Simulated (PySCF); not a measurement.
# PmH₆O₃ (+3): ligand-field states

Aim: compute the ligand-field states of PmH₆O₃ (+3).

Programs: PySCF 2.14.0, with routines of our own; each step states its level. All values are computed. Atoms count from 0.

## Step 1: The starting structure

10 atoms, charge 3, states of the metal's open shell are computed; geometry from: model geometry, bond lengths from ionic radii.

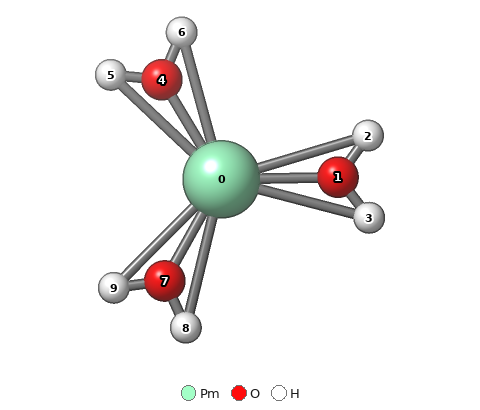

The starting geometry (promethium light green, oxygen red, hydrogen white); sticks join atoms by distance alone.

## Step 2: Ligand-field states: state-averaged CASSCF

Job settings and geometry (Å):

```
{"job": {"kind": "lf", "basis": {"metal": "x2c-TZVPall", "ligand": "x2c-SVPall"}, "nevpt": false}, "charge": 3, "metal": "Pm", "open_shell": "f4"}
Pm     0.000000     0.000000     0.000000
O      2.190000     0.000000     0.000000
H      2.765000     0.775000     0.000000
H      2.765000    -0.775000     0.000000
O     -1.095000     1.896596     0.000000
H     -2.053670     2.007060     0.000000
H     -0.711330     2.782060     0.000000
O     -1.095000    -1.896596     0.000000
H     -0.711330    -2.782060     0.000000
H     -2.053670    -2.007060     0.000000
```

With the program's defaults for keys left out, this is: state-averaged CASSCF of the metal f shell, state-interaction spin-orbit coupling.

On the command line:

```console
OMP_NUM_THREADS=1 python lf_run.py task.json out
```

This one command runs all jobs of the session in turn.

The log of the run:

```text
basis functions 176, electrons 88, active (4e, 7o)
stage 1: DIIS on the effective Fock matrix, level shift 0.30
cycle   1  E = -10241.1332622726  dE = -1.024e+04  max|g| = 3.354e+00
cycle   2  E = -10243.0193273636  dE = -1.886e+00  max|g| = 1.538e+00
cycle   3  E = -10243.1133110726  dE = -9.398e-02  max|g| = 1.119e+00
cycle   4  E = -10243.5802206410  dE = -4.669e-01  max|g| = 5.232e-02
cycle   5  E = -10243.5835720089  dE = -3.351e-03  max|g| = 4.063e-02
cycle   6  E = -10243.5804565112  dE =  3.115e-03  max|g| = 9.095e-02
cycle   7  E = -10243.5773639831  dE =  3.093e-03  max|g| = 1.114e-01
cycle   8  E = -10243.5728649680  dE =  4.499e-03  max|g| = 1.514e-01
cycle   9  E = -10243.5599837425  dE =  1.288e-02  max|g| = 2.362e-01
cycle  10  E = -10243.5307094566  dE =  2.927e-02  max|g| = 3.799e-01
cycle  11  E = -10243.4560113135  dE =  7.470e-02  max|g| = 6.188e-01
cycle  12  E = -10243.2838605741  dE =  1.722e-01  max|g| = 9.877e-01
cycle  13  E = -10242.9417629712  dE =  3.421e-01  max|g| = 1.453e+00
cycle  14  E = -10242.3512164096  dE =  5.905e-01  max|g| = 1.909e+00
cycle  15  E = -10241.4457197717  dE =  9.055e-01  max|g| = 2.402e+00
stage 2: quasi-Newton rotations from the point of smallest gradient
cycle  17  E = -10243.5857920728  dE = -2.220e-03  max|g| = 5.640e-03
cycle  18  E = -10243.5859124933  dE = -1.204e-04  max|g| = 2.417e-03
cycle  19  E = -10243.5859171204  dE = -4.627e-06  max|g| = 1.510e-03
cycle  20  E = -10243.5859184722  dE = -1.352e-06  max|g| = 1.230e-04
cycle  21  E = -10243.5859184930  dE = -2.080e-08  max|g| = 4.440e-05
cycle  22  E = -10243.5859184947  dE = -1.650e-09  max|g| = 1.372e-05
cycle  23  E = -10243.5859184949  dE = -2.237e-10  max|g| = 1.965e-06
converged average energy = -10243.5859184949

 mult deg   label        CASSCF/cm-1   NEVPT2/cm-1
   5   1   5A2''               0.0
   5   2   5E'                78.1
   5   1   5A1'              226.8
   5   2   5E''              252.1
   5   1   5A2'              303.7
   5   1   5A1''             718.4
   5   1   5A1'              724.7
   5   2   5E'               742.7
   5   2   5E''              763.9
   5   2   5E'             15106.4
   5   1   5A2'            15147.5
   5   2   5E''            15167.7
   5   1   5A2''           15174.0
   5   1   5A1'            15231.3
   5   1   5A1''           15611.5
   3   1   3A2'            17949.3
   3   2   3E''            17951.5
   3   2   3E'             17959.0
   3   1   3A1''           17964.3
   3   1   3A2''           18066.8
   3   2   3E'             18085.6
   3   2   3E''            18123.8
   3   1   3A2'            18159.3
   3   1   3A1'            18161.2
   3   2   3E''            18165.6
   3   2   3E''            22766.7
   3   2   3E'             22791.7
   3   1   3A1''           22814.5
   3   1   3A2''           22992.9
   3   2   3E'             23080.7
   3   2   3E''            23213.8
   3   1   3A2'            23270.4
   5   2   5E'             23511.3
   5   2   5E''            23609.9
   5   1   5A1'            23610.5
   5   1   5A2''           23669.2
   5   2   5E'             23838.6
   5   1   5A1''           24092.7
   3   2   3E'             24553.7
   3   1   3A2''           24586.6
   3   2   3E'             24865.3
   3   2   3E''            24891.0
   3   1   3A1'            24893.8
   3   1   3A1''           24909.0
   3   1   3A2''           24954.7
   3   2   3E'             24958.1
   3   2   3E''            25014.1
   3   1   3A1'            25070.4
   3   1   3A1''           25240.7
   3   2   3E'             25282.6
   3   2   3E''            25388.5
   3   2   3E'             25416.6
   3   1   3A2'            25476.6
   3   1   3A1'            25508.9
   3   2   3E''            25528.3
   3   2   3E''            27132.1
   3   1   3A1'            27155.4
   3   2   3E'             27336.3
   3   1   3A2'            27926.9
   3   2   3E''            28135.0

spin-orbit levels / cm-1
      0.00  x1  5E' 0.39 5E'' 0.31 5A2'' 0.20
     28.97  x2  5E' 0.23 5A1' 0.19 5E'' 0.18
    248.09  x2  5A2' 0.17 5E' 0.16 5E' 0.16
    277.44  x2  5E' 0.18 5E'' 0.16 5E' 0.15
    311.86  x1  5E'' 0.35 5E' 0.21 5E'' 0.18
    365.80  x1  5E'' 0.28 5A1' 0.23 5E'' 0.19
   1663.00  x2  5A1' 0.30 5A2' 0.29 5E'' 0.18
   1663.45  x2  5E' 0.31 5E'' 0.19 5E' 0.16
   1688.56  x1  5E'' 0.31 5A2'' 0.25 5E'' 0.23
   1799.17  x1  5E' 0.32 5E' 0.30 5E'' 0.20
   1811.08  x2  5A1' 0.28 5E'' 0.22 5A2'' 0.21
   1820.77  x1  5E'' 0.35 5A1'' 0.30 5E' 0.30
   1823.18  x2  5E'' 0.27 5E' 0.27 5E' 0.22
   3349.71  x1  5A1' 0.58 5E'' 0.17 5E'' 0.09
   3351.41  x1  5A2' 0.65 5E'' 0.18 5E'' 0.11
   3355.45  x2  5E' 0.25 5E'' 0.17 5A1'' 0.17
   3377.71  x2  5E'' 0.30 5A2'' 0.26 5E' 0.23
   3385.26  x1  5E' 0.57 5E'' 0.38
   3486.16  x1  5E' 0.41 5A1' 0.26 5E' 0.26
   3495.22  x2  5E'' 0.37 5A2'' 0.23 5E'' 0.17
   3518.04  x2  5A1'' 0.25 5E' 0.23 5A1' 0.21
   3529.47  x1  5E' 0.50 5E'' 0.34 5E'' 0.12
   5146.64  x2  5A2' 0.38 5A1' 0.29 5E'' 0.14
   5177.48  x1  5A2' 0.27 5E' 0.26 5E'' 0.19
   5186.43  x1  5E' 0.24 5A1' 0.24 5E'' 0.22
   5207.55  x2  5A1'' 0.26 5E'' 0.24 5A2'' 0.18
   5233.60  x2  5E' 0.47 5E' 0.33 5E'' 0.14
   5258.68  x1  5E'' 0.33 5A2'' 0.30 5E' 0.19
   5259.68  x1  5E'' 0.28 5A1'' 0.25 5E'' 0.24
   5283.57  x2  5A1' 0.28 5A2'' 0.19 5E' 0.16
```

It took 24 s on 1 thread of Intel Xeon Platinum 8375C at 2.90GHz, shared host; peak memory 0.48 GiB.

Warnings kept with the result: spin Hamiltonian not valid, low-lying orbital states.

In short:

```tsv
quantity	value
spin-orbit constant ζ	1060 cm⁻¹
```

Powder susceptibility:

```tsv
T (K)	χT (cm³ K/mol)	μ(eff)
2	0.041	0.57
5	0.103	0.91
10	0.202	1.27
20	0.330	1.62
30	0.391	1.77
50	0.463	1.92
75	0.535	2.07
100	0.601	2.19
150	0.711	2.38
200	0.790	2.51
250	0.848	2.60
300	0.893	2.67
```

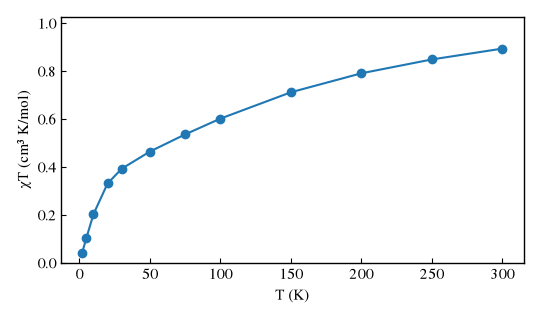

χT against temperature.

## Step 3: Ligand-field states: state-averaged CASSCF (basis x2c-TZVPall)

The job, as its differences from that of step 2:

```diff
@@ -1,2 +1,2 @@
-{"job": {"kind": "lf", "basis": {"metal": "x2c-TZVPall", "ligand": "x2c-SVPall"}, "nevpt": false}, "charge": 3, "metal": "Pm", "open_shell": "f4"}
+{"job": {"kind": "lf", "basis": "x2c-TZVPall", "nevpt": false}, "charge": 3, "metal": "Pm", "open_shell": "f4"}
 Pm     0.000000     0.000000     0.000000
```

Method: state-averaged CASSCF of the metal f shell, state-interaction spin-orbit coupling.

The log of the run:

```text
basis functions 233, electrons 88, active (4e, 7o)
stage 1: DIIS on the effective Fock matrix, level shift 0.30
cycle   1  E = -10241.3649100784  dE = -1.024e+04  max|g| = 3.364e+00
cycle   2  E = -10243.2780627771  dE = -1.913e+00  max|g| = 1.547e+00
cycle   3  E = -10243.4910080672  dE = -2.129e-01  max|g| = 8.679e-01
cycle   4  E = -10243.8464812078  dE = -3.555e-01  max|g| = 9.678e-02
cycle   5  E = -10243.8556094177  dE = -9.128e-03  max|g| = 3.263e-02
cycle   6  E = -10243.8527424790  dE =  2.867e-03  max|g| = 9.291e-02
cycle   7  E = -10243.8492357675  dE =  3.507e-03  max|g| = 1.203e-01
cycle   8  E = -10243.8437684995  dE =  5.467e-03  max|g| = 1.630e-01
cycle   9  E = -10243.8277877093  dE =  1.598e-02  max|g| = 2.633e-01
cycle  10  E = -10243.7862453276  dE =  4.154e-02  max|g| = 4.305e-01
cycle  11  E = -10243.7006594745  dE =  8.559e-02  max|g| = 6.723e-01
cycle  12  E = -10243.2730305191  dE =  4.276e-01  max|g| = 1.405e+00
cycle  13  E = -10242.2637378615  dE =  1.009e+00  max|g| = 2.010e+00
cycle  14  E = -10240.6798916852  dE =  1.584e+00  max|g| = 3.064e+00
cycle  15  E = -10238.6666142624  dE =  2.013e+00  max|g| = 3.714e+00
stage 2: quasi-Newton rotations from the point of smallest gradient
cycle  17  E = -10243.8579389381  dE = -2.330e-03  max|g| = 1.703e-02
cycle  18  E = -10243.8581169249  dE = -1.780e-04  max|g| = 8.831e-03
cycle  19  E = -10243.8581535602  dE = -3.664e-05  max|g| = 4.307e-04
cycle  20  E = -10243.8581540651  dE = -5.049e-07  max|g| = 1.250e-04
cycle  21  E = -10243.8581541082  dE = -4.310e-08  max|g| = 5.067e-05
cycle  22  E = -10243.8581541114  dE = -3.167e-09  max|g| = 1.363e-05
cycle  23  E = -10243.8581541117  dE = -3.274e-10  max|g| = 2.502e-06
converged average energy = -10243.8581541117

 mult deg   label        CASSCF/cm-1   NEVPT2/cm-1
   5   1   5A2''               0.0
   5   2   5E'                76.6
   5   1   5A1'              220.0
   5   2   5E''              247.6
   5   1   5A2'              293.5
   5   1   5A1''             710.0
   5   1   5A1'              723.4
   5   2   5E'               735.1
   5   2   5E''              758.6
   5   2   5E'             15096.5
   5   1   5A2'            15139.1
   5   2   5E''            15156.9
   5   1   5A2''           15180.7
   5   1   5A1'            15226.8
   5   1   5A1''           15615.1
   3   1   3A2'            17943.2
   3   2   3E''            17945.6
   3   2   3E'             17953.8
   3   1   3A1''           17959.4
   3   1   3A2''           18063.8
   3   2   3E'             18083.0
   3   2   3E''            18121.9
   3   1   3A2'            18158.7
   3   1   3A1'            18159.9
   3   2   3E''            18165.4
   3   2   3E''            22754.6
   3   2   3E'             22781.3
   3   1   3A1''           22809.3
   3   1   3A2''           22984.3
   3   2   3E'             23080.2
   3   2   3E''            23221.3
   3   1   3A2'            23280.5
   5   2   5E'             23511.8
   5   1   5A1'            23603.1
   5   2   5E''            23605.4
   5   1   5A2''           23677.5
   5   2   5E'             23834.1
   5   1   5A1''           24094.8
   3   2   3E'             24545.7
   3   1   3A2''           24582.0
   3   2   3E'             24857.5
   3   2   3E''            24877.6
   3   1   3A1'            24877.8
   3   1   3A1''           24899.2
   3   1   3A2''           24947.2
   3   2   3E'             24951.3
   3   2   3E''            25016.4
   3   1   3A1'            25074.9
   3   1   3A1''           25231.7
   3   2   3E'             25276.5
   3   2   3E''            25387.5
   3   2   3E'             25421.8
   3   1   3A2'            25480.2
   3   1   3A1'            25511.6
   3   2   3E''            25533.8
   3   2   3E''            27125.9
   3   1   3A1'            27151.1
   3   2   3E'             27338.3
   3   1   3A2'            27919.6
   3   2   3E''            28134.1

spin-orbit levels / cm-1
      0.00  x1  5E' 0.39 5E'' 0.32 5A2'' 0.20
     28.47  x2  5E' 0.23 5A1' 0.19 5A2' 0.19
    245.88  x2  5A2' 0.17 5E' 0.17 5E' 0.16
    283.13  x2  5E' 0.18 5E'' 0.16 5E' 0.15
    306.77  x1  5E'' 0.36 5E' 0.21 5E'' 0.18
    372.73  x1  5E'' 0.29 5A1' 0.23 5E'' 0.19
   1658.79  x2  5A1' 0.29 5A2' 0.29 5E'' 0.18
   1661.59  x2  5E' 0.31 5E'' 0.19 5E' 0.16
   1687.75  x1  5E'' 0.30 5A2'' 0.25 5E'' 0.23
   1805.29  x1  5E' 0.32 5E' 0.31 5E'' 0.20
   1815.55  x2  5A1' 0.27 5E'' 0.22 5A2'' 0.21
   1820.89  x1  5E'' 0.35 5A1'' 0.30 5E' 0.30
   1824.78  x2  5E'' 0.27 5E' 0.27 5E' 0.22
   3345.42  x1  5A1' 0.58 5E'' 0.17 5E'' 0.09
   3346.61  x1  5A2' 0.65 5E'' 0.18 5E'' 0.11
   3353.00  x2  5E' 0.25 5E'' 0.17 5A1'' 0.17
   3377.91  x2  5E'' 0.31 5A2'' 0.26 5E' 0.23
   3386.46  x1  5E' 0.58 5E'' 0.38
   3491.71  x1  5E' 0.41 5E' 0.27 5A1' 0.26
   3499.81  x2  5E'' 0.38 5A2'' 0.23 5E'' 0.17
   3520.55  x2  5A1'' 0.25 5E' 0.23 5A1' 0.21
   3531.17  x1  5E' 0.50 5E'' 0.33 5E'' 0.13
   5142.20  x2  5A2' 0.38 5A1' 0.30 5E'' 0.14
   5173.78  x1  5A2' 0.28 5E' 0.26 5E'' 0.18
   5182.29  x1  5A1' 0.24 5E' 0.24 5E'' 0.22
   5205.47  x2  5A1'' 0.26 5E'' 0.25 5A2'' 0.18
   5233.81  x2  5E' 0.47 5E' 0.33 5E'' 0.14
   5260.33  x1  5E'' 0.33 5A2'' 0.30 5E' 0.19
   5263.34  x1  5E'' 0.29 5A1'' 0.25 5E'' 0.24
   5288.29  x2  5A1' 0.29 5A2'' 0.19 5E' 0.15
```

Wall time 28 s (1 thread of Intel Xeon Platinum 8375C at 2.90GHz, shared host); peak memory 0.66 GiB.

Warnings kept with the result: spin Hamiltonian not valid, low-lying orbital states.

Key values:

```tsv
quantity	value
spin-orbit constant ζ	1060 cm⁻¹
```

Powder susceptibility:

```tsv
T (K)	χT (cm³ K/mol)	μ(eff)
2	0.042	0.58
20	0.335	1.64
100	0.606	2.20
300	0.894	2.67
```

## Step 4: Ligand-field states: state-averaged CASSCF (shift 0.1)

The job, as its differences from that of step 3:

```diff
@@ -1,2 +1,2 @@
-{"job": {"kind": "lf", "basis": "x2c-TZVPall", "nevpt": false}, "charge": 3, "metal": "Pm", "open_shell": "f4"}
+{"job": {"kind": "lf", "basis": {"metal": "x2c-TZVPall", "ligand": "x2c-SVPall"}, "nevpt": false, "shift": 0.1}, "charge": 3, "metal": "Pm", "open_shell": "f4"}
 Pm     0.000000     0.000000     0.000000
```

With the program's defaults for keys left out, this is: state-averaged CASSCF of the metal f shell, state-interaction spin-orbit coupling.

The log of the run:

```text
basis functions 176, electrons 88, active (4e, 7o)
stage 1: DIIS on the effective Fock matrix, level shift 0.10
cycle   1  E = -10241.1332622726  dE = -1.024e+04  max|g| = 3.354e+00
cycle   2  E = -10242.0547340316  dE = -9.215e-01  max|g| = 1.925e+00
cycle   3  E = -10242.1343743085  dE = -7.964e-02  max|g| = 2.272e+00
cycle   4  E = -10242.4590978007  dE = -3.247e-01  max|g| = 1.630e+00
cycle   5  E = -10243.5395422254  dE = -1.080e+00  max|g| = 1.367e-01
cycle   6  E = -10243.2764356370  dE =  2.631e-01  max|g| = 6.921e-01
cycle   7  E = -10243.1275484621  dE =  1.489e-01  max|g| = 9.235e-01
cycle   8  E = -10243.3330633021  dE = -2.055e-01  max|g| = 5.902e-01
cycle   9  E = -10243.4952363871  dE = -1.622e-01  max|g| = 3.091e-01
cycle  10  E = -10241.6911256464  dE =  1.804e+00  max|g| = 2.348e+00
cycle  11  E = -10240.5225608147  dE =  1.169e+00  max|g| = 2.970e+00
cycle  12  E = -10239.4370237328  dE =  1.086e+00  max|g| = 3.417e+00
cycle  13  E = -10239.7793328751  dE = -3.423e-01  max|g| = 3.282e+00
cycle  14  E = -10238.4523872569  dE =  1.327e+00  max|g| = 3.754e+00
cycle  15  E = -10238.6367267106  dE = -1.843e-01  max|g| = 3.717e+00
stage 2: quasi-Newton rotations from the point of smallest gradient
cycle  17  E = -10243.5832635134  dE = -4.372e-02  max|g| = 4.316e-02
cycle  18  E = -10243.5854721852  dE = -2.209e-03  max|g| = 1.615e-02
cycle  19  E = -10243.5858989295  dE = -4.267e-04  max|g| = 2.190e-03
cycle  20  E = -10243.5859156116  dE = -1.668e-05  max|g| = 1.450e-03
cycle  21  E = -10243.5859182633  dE = -2.652e-06  max|g| = 6.080e-04
cycle  22  E = -10243.5859184862  dE = -2.230e-07  max|g| = 6.640e-05
cycle  23  E = -10243.5859184944  dE = -8.147e-09  max|g| = 1.109e-05
cycle  24  E = -10243.5859184949  dE = -5.239e-10  max|g| = 3.288e-06
converged average energy = -10243.5859184949

 mult deg   label        CASSCF/cm-1   NEVPT2/cm-1
   5   1   5A2''               0.0
   5   2   5E'                78.1
   5   1   5A1'              226.8
   5   2   5E''              252.1
   5   1   5A2'              303.7
   5   1   5A1''             718.5
   5   1   5A1'              724.7
   5   2   5E'               742.7
   5   2   5E''              763.9
   5   2   5E'             15106.4
   5   1   5A2'            15147.5
   5   2   5E''            15167.7
   5   1   5A2''           15174.0
   5   1   5A1'            15231.3
   5   1   5A1''           15611.5
   3   1   3A2'            17949.3
   3   2   3E''            17951.5
   3   2   3E'             17959.0
   3   1   3A1''           17964.3
   3   1   3A2''           18066.8
   3   2   3E'             18085.7
   3   2   3E''            18123.8
   3   1   3A2'            18159.3
   3   1   3A1'            18161.2
   3   2   3E''            18165.6
   3   2   3E''            22766.7
   3   2   3E'             22791.7
   3   1   3A1''           22814.5
   3   1   3A2''           22992.9
   3   2   3E'             23080.7
   3   2   3E''            23213.8
   3   1   3A2'            23270.4
   5   2   5E'             23511.3
   5   2   5E''            23609.9
   5   1   5A1'            23610.5
   5   1   5A2''           23669.2
   5   2   5E'             23838.6
   5   1   5A1''           24092.7
   3   2   3E'             24553.7
   3   1   3A2''           24586.6
   3   2   3E'             24865.3
   3   2   3E''            24891.0
   3   1   3A1'            24893.8
   3   1   3A1''           24909.0
   3   1   3A2''           24954.7
   3   2   3E'             24958.1
   3   2   3E''            25014.1
   3   1   3A1'            25070.5
   3   1   3A1''           25240.7
   3   2   3E'             25282.6
   3   2   3E''            25388.5
   3   2   3E'             25416.6
   3   1   3A2'            25476.6
   3   1   3A1'            25508.9
   3   2   3E''            25528.4
   3   2   3E''            27132.1
   3   1   3A1'            27155.4
   3   2   3E'             27336.3
   3   1   3A2'            27926.9
   3   2   3E''            28135.0

spin-orbit levels / cm-1
      0.00  x1  5E' 0.39 5E'' 0.31 5A2'' 0.20
     28.97  x2  5E' 0.23 5A1' 0.19 5E'' 0.18
    248.10  x2  5A2' 0.17 5E' 0.16 5E' 0.16
    277.44  x2  5E' 0.18 5E'' 0.16 5E' 0.15
    311.86  x1  5E'' 0.35 5E' 0.21 5E'' 0.18
    365.80  x1  5E'' 0.28 5A1' 0.23 5E'' 0.19
   1663.01  x2  5A1' 0.30 5A2' 0.29 5E'' 0.18
   1663.46  x2  5E' 0.31 5E'' 0.19 5E' 0.16
   1688.56  x1  5E'' 0.31 5A2'' 0.25 5E'' 0.23
   1799.17  x1  5E' 0.32 5E' 0.30 5E'' 0.20
   1811.08  x2  5A1' 0.28 5E'' 0.22 5A2'' 0.21
   1820.78  x1  5E'' 0.35 5A1'' 0.30 5E' 0.30
   1823.19  x2  5E'' 0.27 5E' 0.27 5E' 0.22
   3349.71  x1  5A1' 0.58 5E'' 0.17 5E'' 0.09
   3351.41  x1  5A2' 0.65 5E'' 0.18 5E'' 0.11
   3355.46  x2  5E' 0.25 5E'' 0.17 5A1'' 0.17
   3377.71  x2  5E'' 0.30 5A2'' 0.26 5E' 0.23
   3385.26  x1  5E' 0.57 5E'' 0.38
   3486.16  x1  5E' 0.41 5A1' 0.26 5E' 0.26
   3495.22  x2  5E'' 0.37 5A2'' 0.23 5E'' 0.17
   3518.04  x2  5A1'' 0.25 5E' 0.23 5A1' 0.21
   3529.47  x1  5E' 0.50 5E'' 0.34 5E'' 0.12
   5146.65  x2  5A2' 0.38 5A1' 0.29 5E'' 0.14
   5177.48  x1  5A2' 0.27 5E' 0.26 5E'' 0.19
   5186.43  x1  5E' 0.24 5A1' 0.24 5E'' 0.22
   5207.55  x2  5A1'' 0.26 5E'' 0.24 5A2'' 0.18
   5233.60  x2  5E' 0.47 5E' 0.33 5E'' 0.14
   5258.68  x1  5E'' 0.33 5A2'' 0.30 5E' 0.19
   5259.68  x1  5E'' 0.28 5A1'' 0.25 5E'' 0.24
   5283.57  x2  5A1' 0.28 5A2'' 0.19 5E' 0.16
```

Wall time 18 s (1 thread of Intel Xeon Platinum 8375C at 2.90GHz, shared host); peak memory 0.49 GiB.

Warnings kept with the result: spin Hamiltonian not valid, low-lying orbital states.

From this job:

```tsv
quantity	value
spin-orbit constant ζ	1060 cm⁻¹
```

Powder susceptibility:

```tsv
T (K)	χT (cm³ K/mol)	μ(eff)
2	0.041	0.57
20	0.330	1.62
100	0.601	2.19
300	0.893	2.67
```

## Step 5: Ligand field across the series

From the CASSCF states (cm⁻¹; the spread is that of the fitted one-electron ligand-field levels):

```tsv
step	setting	ground state	next state	orbital spread	ζ	μ(eff), 300 K
2	as given	5A2''	5E' at 78	1230	1060	2.67
3	basis x2c-TZVPall	5A2''	5E' at 77	1263	1060	2.67
4	shift 0.1	5A2''	5E' at 78	1230	1060	2.67
```

## Step 6: What came out

| quantity | value |
| --- | --- |
| spin-orbit constant ζ (step 2, state-averaged CASSCF) | 1060 cm⁻¹ |
| ground multiplicity, μ(eff) at 300 K (step 2, 3 donors at 2.19 Å) | 5, 2.67 μB |
| ground multiplicity, μ(eff) at 300 K (step 3, 3 donors at 2.19 Å) | 5, 2.67 μB |
| ground multiplicity, μ(eff) at 300 K (step 4, 3 donors at 2.19 Å) | 5, 2.67 μB |

What this shows: In step 2, χT goes from 0.04 at 2 K to 0.89 cm³ K/mol at 300 K, as higher levels fill or mix in.
